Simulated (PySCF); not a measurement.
Run report: SnN₂, frequency calculation

System: SnN₂.
Method: RKS-based PBE0, Sn def2-TZVP with ECP28, N def2-TZVP; non-relativistic Hamiltonian with a scalar-relativistic core potential; density fitting (PySCF 2.14.0).

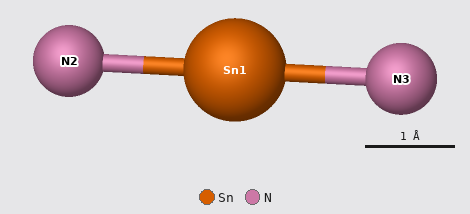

The structure as given in the input (ball-and-stick view, seen at a tilt; atoms are numbered from 1 in the order of the input). Sticks mark near contacts.

The input:
```python
from pyscf import gto, scf, dft
mol = gto.M(atom='''
Sn     0.000000     0.000000     0.000000
N      1.880948     0.000000     0.000000
N     -1.880948     0.000000    -0.000000''',
    basis={'Sn': 'def2-TZVP', 'N': 'def2-TZVP'},
    ecp={'Sn': 'def2-TZVP'},
    charge=0, spin=0)
mf = dft.RKS(mol, xc='PBE0')
mf.grids.atom_grid = (75, 302)
aux = {'Sn': 'def2-universal-JKFIT', 'N': 'def2-universal-JKFIT'}
mf = mf.density_fit(auxbasis=aux)
mf.conv_tol = 1e-09
mf.diis_space = 10
mf.max_cycle = 60
mf.verbose = 4
mf.kernel()
```

The script is an equivalent of the set-up of the self-consistent field. The run itself was carried out by a driver, which started from the orbitals of the step before it where there was one and computed the further properties.

Machine: 2 threads of Arm Neoverse V2, 24 GiB of memory available, shared host.

Launch command:
```bash
OMP_NUM_THREADS=2 python axn.py task.json out
```

Output:
```
init E= -323.42379931541
  HOMO = -0.275369939974246  LUMO = -0.213632154136906  gap/eV = 1.67997
cycle= 1 E= -323.42379931541  delta_E=    0  |g|= 4.01e-07  |ddm|= 1.72e-06
  HOMO = -0.275369867541524  LUMO = -0.213632083819876  gap/eV = 1.67997
Extra cycle  E= -323.42379931541  delta_E= 1.14e-13  |g|= 7.31e-07  |ddm|= 1.29e-06
converged SCF energy = -323.42379931541
```

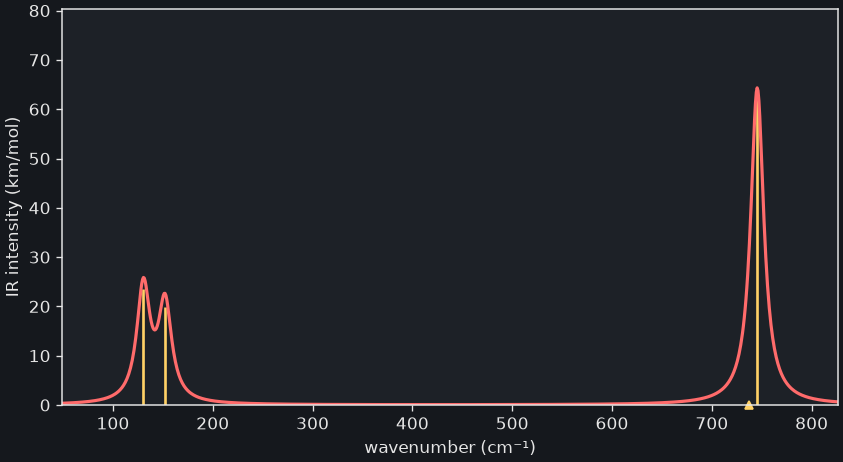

Harmonic infrared spectrum, unscaled: sticks (degenerate modes added up, dark ones marked on the axis) with a Lorentzian envelope of 16 cm⁻¹ full width, scaled to the tallest stick. 4 modes from 131 to 746 cm⁻¹, none imaginary. The strongest line is at 746 cm⁻¹ (64 km/mol). All modes, in cm⁻¹ (km/mol): 131 (23), 152 (19.8), 737 (0.0), 746 (64). The two bends of a linear molecule should be equal; they aren't, because the electronic state found breaks the axial symmetry.

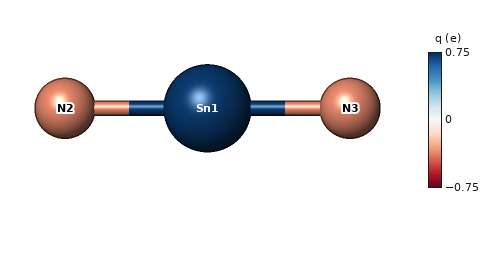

Mulliken charges, as the colour of each atom (ball-and-stick view, seen on its broad side; atoms are numbered from 1 in the order of the input). By element: Sn +0.72 and N −0.36 e.

Key numbers:

```csv
quantity,value
outcome,converged
total energy,−323.423799 hartree
HOMO,−7.49 eV
LUMO,−5.81 eV
zero-point energy,0.004022 hartree
dipole moment,0.00 D
"wavenumbers, lowest and highest",131 and 746 cm⁻¹
wall time,18 s (CPU time 34 s)
peak memory,0.99 GiB
```

Remarks:

Checks after the run noted: the SCF density has lower symmetry than the nuclear frame.
